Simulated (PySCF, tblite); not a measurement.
**F₂GeH₄O, an adsorbate on a surface model (Ge site with back bonds [H], [H], [H]): NMR shifts, interaction energy, infrared bands, spin-spin couplings and electronic excitations**

Wanted: the NMR shifts, interaction energy, infrared bands, spin-spin couplings and electronic excitations for `[OH][GeH3]` with `FF`.

Computed with tblite 0.8.0 and PySCF 2.14.0; each step states its level. No surroundings beyond the atoms listed, unless a continuum is named. Atoms count from 0, parts from 1.

### Step 1. Starting point

8 atoms, charge 0, multiplicity 1; geometry: rigid parts in contact. Parts: 1 = atoms 0–5, `[OH][GeH3]`, charge 0; 2 = atoms 6–7, `FF`, charge 0.

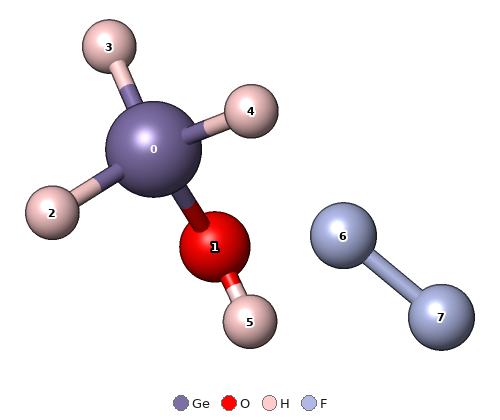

The starting geometry (germanium purple, oxygen red, hydrogen pink, fluorine light blue), atoms numbered.

### Step 2. Docking the parts with GFN2-xTB

The job: settings as JSON, then the geometry in Å.

```
{"job": {"kind": "dock", "xc": "GFN2-xTB", "basis": "xTB"}, "charge": 0, "multiplicity": 1, "parts": [{"atoms": "0-5", "charge": 0, "multiplicity": 1}, {"atoms": "6-7", "charge": 0, "multiplicity": 1}]}
Ge    -0.450178    -0.017183     0.050132
O      1.166950     0.528172    -0.258692
H     -0.794549    -1.128823    -0.898934
H     -1.248941     1.211607    -0.197512
H     -0.555008    -0.495950     1.469747
H      1.881727    -0.097823    -0.164741
F      2.617944     2.542284     0.211074
F      3.903675     2.286807     0.711542
```

Method: GFN2-xTB search for minima from random contacts, gas phase.

Launch:

```bash
OMP_NUM_THREADS=1 python cluster_run.py task.json out
```

One launch serves the whole session: the jobs run in the order shown.

The program printed:

```text
step      E/eV     max force
  0    -472.46399    0.200
  1    -472.46512    0.195
  2    -472.47177    0.238
  3    -472.47431    0.256
  4    -472.48015    0.247
  5    -472.48317    0.177
  6    -472.48672    0.263
  7    -472.49040    0.294
  8    -472.49379    0.212
  9    -472.49620    0.164
 10    -472.49803    0.164
 11    -472.49976    0.156
 12    -472.50124    0.143
 13    -472.50204    0.066
 14    -472.50251    0.071
 15    -472.50303    0.079
 16    -472.50363    0.100
 17    -472.50412    0.071
 18    -472.50432    0.028
 19    -472.50440    0.027
 20    -472.50450    0.042
 21    -472.50467    0.068
 22    -472.50492    0.076
 23    -472.50518    0.052
 24    -472.50532    0.028
 25    -472.50540    0.030
 26    -472.50556    0.053
 27    -472.50588    0.078
 28    -472.50650    0.101
 29    -472.50727    0.092
 30    -472.50790    0.045
 31    -472.50769    0.095
 32    -472.50807    0.037
 33    -472.50811    0.023
 34    -472.50816    0.024
 35    -472.50842    0.054
 36    -472.50875    0.062
 37    -472.50913    0.050
 38    -472.50934    0.050
 39    -472.50955    0.055
 40    -472.50990    0.057
 41    -472.51055    0.084
 42    -472.51139    0.092
 43    -472.51232    0.064
 44    -472.51282    0.057
 45    -472.51298    0.061
 46    -472.51335    0.056
 47    -472.51391    0.058
 48    -472.51503    0.061
 49    -472.51627    0.047
 50    -472.51675    0.041
 51    -472.51697    0.060
 52    -472.51709    0.025
 53    -472.51713    0.011

distinct minima (kcal/mol above the one taken): 0.00 -10.77 -5.65
by PBE0-D3(BJ)/def2-SVP single points: 0.00 19.46 21.82
binding energy -0.742 kcal/mol
```

The steps of the relaxation:

| step | energy from step 0 (eV) | largest force (eV/Å) |
| --- | --- | --- |
| 0 | 0.0000 | 0.2006 |
| 2 | -0.0078 | 0.2381 |
| 4 | -0.0162 | 0.2472 |
| 6 | -0.0227 | 0.2633 |
| 8 | -0.0298 | 0.2115 |
| 10 | -0.0340 | 0.1640 |
| 12 | -0.0372 | 0.1428 |
| 14 | -0.0385 | 0.0716 |
| 16 | -0.0396 | 0.1000 |
| 18 | -0.0403 | 0.0279 |
| 20 | -0.0405 | 0.0417 |
| 22 | -0.0409 | 0.0760 |
| 24 | -0.0413 | 0.0285 |
| 26 | -0.0416 | 0.0526 |
| 28 | -0.0425 | 0.1012 |
| 30 | -0.0439 | 0.0450 |
| 32 | -0.0441 | 0.0369 |
| 34 | -0.0442 | 0.0243 |
| 36 | -0.0448 | 0.0620 |
| 38 | -0.0453 | 0.0500 |
| 40 | -0.0459 | 0.0576 |
| 42 | -0.0474 | 0.0925 |
| 44 | -0.0488 | 0.0575 |
| 46 | -0.0494 | 0.0561 |
| 48 | -0.0510 | 0.0607 |
| 50 | -0.0528 | 0.0407 |
| 52 | -0.0531 | 0.0242 |
| 53 | -0.0531 | 0.0117 |

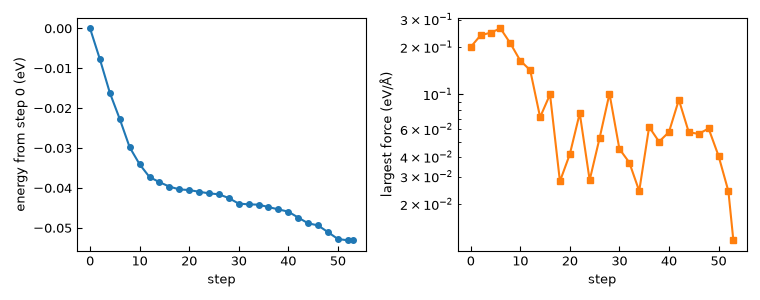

Energy and largest force along the relaxation.

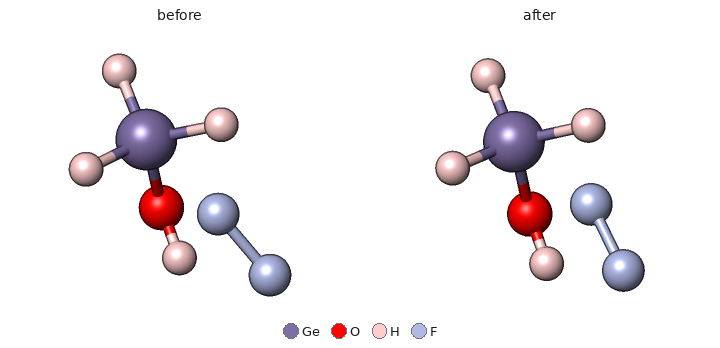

Before and after, at one scale.

Distances of close pairs at the start and the end, largest changes first:

| bond | before (Å) | after (Å) | change (Å) |
| --- | --- | --- | --- |
| F6–F7 | 1.403 | 1.400 | -0.003 |
| Ge0–O1 | 1.734 | 1.734 | -0.000 |
| Ge0–H3 | 1.486 | 1.487 | +0.000 |
| Ge0–H2 | 1.502 | 1.502 | -0.000 |
| Ge0–H4 | 1.502 | 1.502 | -0.000 |
| O1–H5 | 0.955 | 0.955 | -0.000 |

Contacts between the parts in the structure taken on (a selection, picked against the atoms' radii; other short pairs can be missing):

| atoms | distance (Å) | kind (by distance and angle) | angle (°) |
| --- | --- | --- | --- |
| O1···F7 | 2.93 | at van der Waals distance | – |

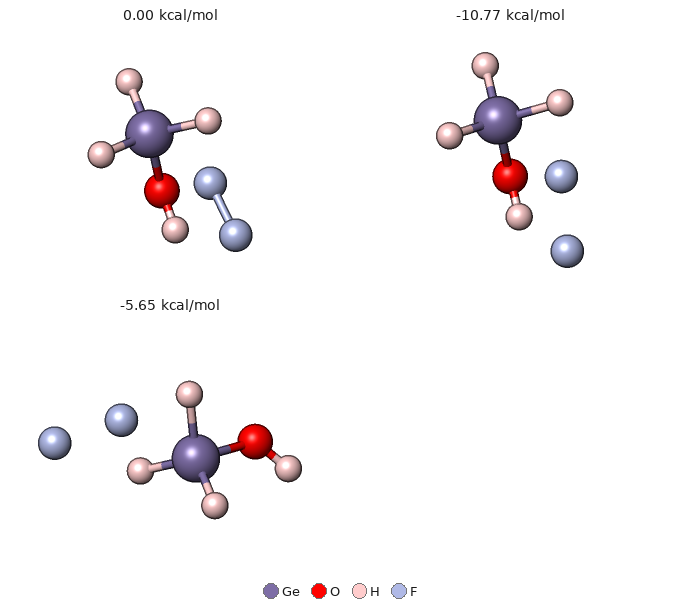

The minima found from 6 starts, with xTB energies counted from the one taken on, which the DFT single points put lowest.

### Step 3. Relaxing the molecule at PBE0-D3(BJ)/def2-SVPD

The job: settings as JSON, then the geometry in Å.

```
{"job": {"xc": "PBE0", "basis": "def2-SVPD", "d3": "d3bj", "grid": 2, "kind": "geom", "shake": 0.01}, "charge": 0, "multiplicity": 1, "parts": [{"atoms": "0-5", "charge": 0, "multiplicity": 1}, {"atoms": "6-7", "charge": 0, "multiplicity": 1}]}
Ge    -0.391657    -0.042206     0.061076
O      1.230191     0.424500    -0.249006
H     -0.834357    -1.111544    -0.899984
H     -1.102991     1.258943    -0.199648
H     -0.548308    -0.495317     1.465820
H      1.902822    -0.239667    -0.160201
F      2.719788     3.026578     0.285086
F      3.592207     1.979250     0.591573
```

The program printed:

```text
step   0  E = -2353.14622019  max force = 0.036357
step   1  E = -2353.15137787  max force = 0.011881
step   2  E = -2353.14988672  max force = 0.029234
step   3  E = -2353.15164811  max force = 0.011751
step   4  E = -2353.15204310  max force = 0.001388
step   5  E = -2353.15212225  max force = 0.001297
step   6  E = -2353.15220886  max force = 0.001172
step   7  E = -2353.15226081  max force = 0.000986
step   8  E = -2353.15227642  max force = 0.000418
step   9  E = -2353.15227977  max force = 0.000104
optimisation converged
```

Wall time 77 s (1 thread of Arm Neoverse V1, shared host); peak memory 0.57 GiB.

The steps of the relaxation: (the energy doesn't fall at every step)

| step | energy from step 0 (eV) | largest force component (eV/Å) |
| --- | --- | --- |
| 0 | 0.0000 | 1.8696 |
| 1 | -0.1403 | 0.6109 |
| 2 | -0.0998 | 1.5033 |
| 3 | -0.1477 | 0.6043 |
| 4 | -0.1584 | 0.0714 |
| 5 | -0.1606 | 0.0667 |
| 6 | -0.1630 | 0.0603 |
| 7 | -0.1644 | 0.0507 |
| 8 | -0.1648 | 0.0215 |
| 9 | -0.1649 | 0.0053 |

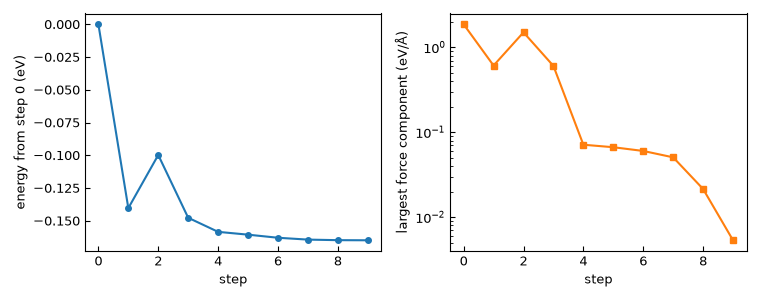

Energy and largest force along the relaxation.

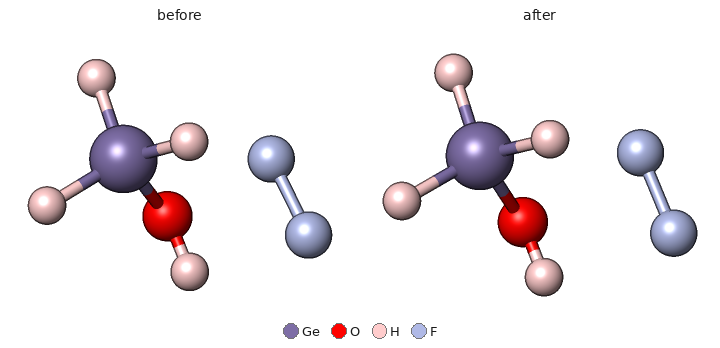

Before and after, at one scale.

Distances of close pairs at the start and the end, largest changes first:

| bond | before (Å) | after (Å) | change (Å) |
| --- | --- | --- | --- |
| Ge0–O1 | 1.716 | 1.794 | +0.078 |
| Ge0–H4 | 1.484 | 1.540 | +0.056 |
| Ge0–H2 | 1.504 | 1.540 | +0.036 |
| Ge0–H3 | 1.506 | 1.531 | +0.025 |
| F6–F7 | 1.397 | 1.377 | -0.020 |
| O1–H5 | 0.949 | 0.961 | +0.011 |

The next job starts from the end point, and lists it.

| at the end point | value |
| --- | --- |
| point group (found at 0.08 Å tolerance) | C1 |
| rotational constants (GHz, main isotopes) | 13.776, 0.908, 0.871 |
| dipole moment (D) | 1.57 |

Contacts at the end point (a selection, picked against the atoms' radii; other short pairs can be missing):

| atoms | distance (Å) | kind (by distance and angle) | angle (°) |
| --- | --- | --- | --- |
| O1···F7 | 3.24 | beyond van der Waals contact | – |

Against the parts relaxed at this level the binding energy is -0.70 kcal/mol, without counterpoise.

### Step 4. NMR shieldings: PBE0/pcSseg-2

The job: settings as JSON, then the geometry in Å.

```
{"job": {"kind": "nmr", "xc": "PBE0", "basis": "pcSseg-2"}, "charge": 0, "multiplicity": 1, "parts": [{"atoms": "0-5", "charge": 0, "multiplicity": 1}, {"atoms": "6-7", "charge": 0, "multiplicity": 1}]}
Ge    -0.484042    -0.104728     0.030857
O      1.228294     0.275695    -0.344513
H     -0.989819    -1.212061    -0.913107
H     -1.213538     1.219749    -0.209137
H     -0.604253    -0.563823     1.496429
H      1.835106    -0.458420    -0.219865
F      2.745003     3.085852     0.396829
F      3.728359     2.132732     0.538968
```

With the program's defaults for keys left out, this is: GIAO PBE0/pcSseg-2 NMR shielding, non-relativistic, gas phase.

The program printed:

```text
coarse grid: 33088 points
cycle   1  E = -2353.6225540215  dE = -5.813e-01  |g| = 1.287e+00  |ddm| = 1.850e+00
cycle   2  E = -2353.2851139257  dE =  3.374e-01  |g| = 1.873e+00  |ddm| = 1.264e+00
cycle   3  E = -2353.7574979476  dE = -4.724e-01  |g| = 3.062e-01  |ddm| = 1.030e+00
cycle   4  E = -2353.7735295660  dE = -1.603e-02  |g| = 1.038e-01  |ddm| = 1.637e-01
cycle   5  E = -2353.7744347660  dE = -9.052e-04  |g| = 1.653e-02  |ddm| = 3.526e-02
cycle   6  E = -2353.7744613732  dE = -2.661e-05  |g| = 3.197e-03  |ddm| = 7.055e-03
cycle   7  E = -2353.7744616376  dE = -2.644e-07  |g| = 2.938e-03  |ddm| = 1.978e-03
final grid: 68944 points
cycle   8  E = -2353.7744571727  dE =  4.733e-06  |g| = 6.413e-03  |ddm| = 2.898e-03
cycle   9  E = -2353.7744338142  dE =  2.336e-05  |g| = 1.415e-02  |ddm| = 6.216e-03
cycle  10  E = -2353.7744631999  dE = -2.939e-05  |g| = 2.171e-04  |ddm| = 4.280e-03
cycle  11  E = -2353.7744632065  dE = -6.555e-09  |g| = 5.147e-05  |ddm| = 1.032e-04
cycle  12  E = -2353.7744632069  dE = -4.570e-10  |g| = 5.402e-06  |ddm| = 2.357e-05
converged SCF energy = -2353.7744632069

GIAO shielding tensors (ppm)
atom      isotropic    diamagn.    paramagn.     s11        s22        s33       span
  0 Ge    1415.022    2753.975   -1338.953   1303.499   1308.779   1632.787    329.288
  1 O      340.026     381.316     -41.290    296.744    334.346    388.987     92.242
  2 H       26.040      27.932      -1.892     19.856     21.810     36.455     16.598
  3 H       26.301      27.824      -1.523     20.326     22.326     36.252     15.926
  4 H       26.033      28.024      -1.990     19.856     21.921     36.323     16.468
  5 H       31.798      31.124       0.674     22.147     27.220     46.028     23.881
  6 F     -153.947     462.951    -616.899   -480.036   -468.071    486.265    966.300
  7 F     -135.852     463.395    -599.247   -451.680   -441.913    486.039    937.719

== part 1 alone, relaxed ==
coarse grid: 22488 points
cycle   1  E = -2154.2248303537  dE = -6.747e-01  |g| = 1.255e+00  |ddm| = 1.613e+00
cycle   2  E = -2153.8806923382  dE =  3.441e-01  |g| = 1.868e+00  |ddm| = 1.255e+00
cycle   3  E = -2154.3533264292  dE = -4.726e-01  |g| = 2.844e-01  |ddm| = 1.021e+00
cycle   4  E = -2154.3671136355  dE = -1.379e-02  |g| = 1.013e-01  |ddm| = 1.542e-01
cycle   5  E = -2154.3679878565  dE = -8.742e-04  |g| = 1.018e-02  |ddm| = 3.292e-02
cycle   6  E = -2154.3679998053  dE = -1.195e-05  |g| = 1.719e-03  |ddm| = 6.150e-03
cycle   7  E = -2154.3680003893  dE = -5.840e-07  |g| = 2.205e-04  |ddm| = 1.425e-03
final grid: 45736 points
cycle   8  E = -2154.3679888915  dE = -2.157e-08  |g| = 2.698e-04  |ddm| = 5.524e-04
cycle   9  E = -2154.3679888765  dE =  1.498e-08  |g| = 4.274e-04  |ddm| = 3.047e-04
cycle  10  E = -2154.3679889041  dE = -2.756e-08  |g| = 3.513e-05  |ddm| = 1.775e-04
cycle  11  E = -2154.3679889044  dE = -2.965e-10  |g| = 1.087e-05  |ddm| = 3.025e-05
converged SCF energy = -2154.3679889044

GIAO shielding tensors (ppm)
atom      isotropic    diamagn.    paramagn.     s11        s22        s33       span
  0 Ge    1414.456    2754.111   -1339.655   1303.359   1307.429   1632.579    329.221
  1 O      341.210     380.914     -39.704    297.359    335.346    390.924     93.565
  2 H       26.065      28.127      -2.062     19.960     21.879     36.355     16.395
  3 H       26.317      27.840      -1.523     20.415     22.103     36.433     16.019
  4 H       26.065      28.119      -2.054     19.960     21.879     36.356     16.395
  5 H       31.890      31.161       0.729     22.229     26.859     46.580     24.351

== part 2 alone, relaxed ==
coarse grid: 2176 points
cycle   1  E = -199.4013637917  dE =  8.865e-02  |g| = 2.854e-01  |ddm| = 9.066e-01
cycle   2  E = -199.4079083854  dE = -6.545e-03  |g| = 1.469e-01  |ddm| = 1.222e-01
cycle   3  E = -199.4102685593  dE = -2.360e-03  |g| = 2.092e-02  |ddm| = 4.582e-02
cycle   4  E = -199.4103184707  dE = -4.991e-05  |g| = 7.814e-03  |ddm| = 1.026e-02
cycle   5  E = -199.4103261138  dE = -7.643e-06  |g| = 1.737e-04  |ddm| = 3.033e-03
final grid: 23208 points
cycle   6  E = -199.4062521290  dE = -1.145e-05  |g| = 9.705e-04  |ddm| = 5.970e-03
cycle   7  E = -199.4062521734  dE = -4.448e-08  |g| = 6.040e-04  |ddm| = 5.259e-04
cycle   8  E = -199.4062522178  dE = -4.431e-08  |g| = 1.163e-04  |ddm| = 2.668e-04
cycle   9  E = -199.4062522195  dE = -1.757e-09  |g| = 1.816e-05  |ddm| = 4.692e-05
cycle  10  E = -199.4062522196  dE = -3.598e-11  |g| = 1.109e-06  |ddm| = 4.884e-06
converged SCF energy = -199.4062522196

GIAO shielding tensors (ppm)
atom      isotropic    diamagn.    paramagn.     s11        s22        s33       span
  0 F     -143.890     463.745    -607.635   -460.194   -460.193    488.718    948.912
  1 F     -143.890     463.745    -607.635   -460.194   -460.193    488.718    948.912
```

Run time: 33 s. Hardware: 1 thread of Arm Neoverse V1, shared host; peak memory 0.79 GiB.

No reference compound was run at this level, so shieldings alone are listed.

| atoms | environment | σ (ppm) |
| --- | --- | --- |
| H4 | hydrogen on a germanium bonded to O | 26.03 |
| H2 | hydrogen on a germanium bonded to O | 26.04 |
| H3 | hydrogen on a germanium bonded to O | 26.30 |
| H5 | hydrogen on an oxygen bonded to Ge | 31.80 |
| Ge0 | germanium bonded to O, 3 H | 1415 |
| O1 | oxygen bonded to Ge, H | 340.0 |
| F6 | fluorine bonded to F | -153.9 |
| F7 | fluorine bonded to F | -135.9 |

The run also stored atomic charges by several schemes (e):

| atoms | Mulliken | IAO | Hirshfeld | ESP fit |
| --- | --- | --- | --- | --- |
| Ge0 | 0.58 | 0.73 | 0.39 | 0.42 |
| O1 | -0.52 | -0.78 | -0.34 | -0.62 |
| F6 | 0.00 | 0.00 | 0.00 | 0.01 |
| F7 | 0.00 | 0.00 | 0.00 | -0.02 |

ESP fit charges:

| atom | value (e) |
| --- | --- |
| Ge0 | 0.42 |
| O1 | -0.62 |
| H2 | -0.08 |
| H3 | -0.02 |
| H4 | -0.08 |
| H5 | 0.39 |
| F6 | 0.01 |
| F7 | -0.02 |

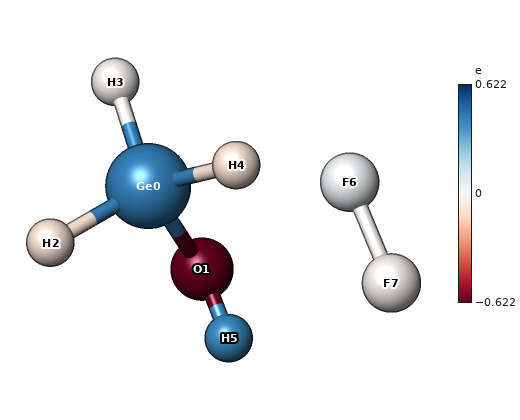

ESP fit charges, as colours on the atoms.

Mayer bond orders: Ge0–O1 0.96, F6–F7 0.91.

What binding changes (parts relaxed alone, same level, their own basis):

| atom | σ alone (ppm) | σ in the cluster | shift on binding (ppm) |
| --- | --- | --- | --- |
| F6 | -143.89 | -153.95 | +10.06 |
| F7 | -143.89 | -135.85 | -8.04 |
| O1 | 341.21 | 340.03 | +1.18 |
| Ge0 | 1414.46 | 1415.02 | -0.57 |
| H5 | 31.89 | 31.80 | +0.09 |
| H4 | 26.06 | 26.03 | +0.03 |
| H2 | 26.06 | 26.04 | +0.02 |
| H3 | 26.32 | 26.30 | +0.02 |

(Part 1 of 3 ends here.)
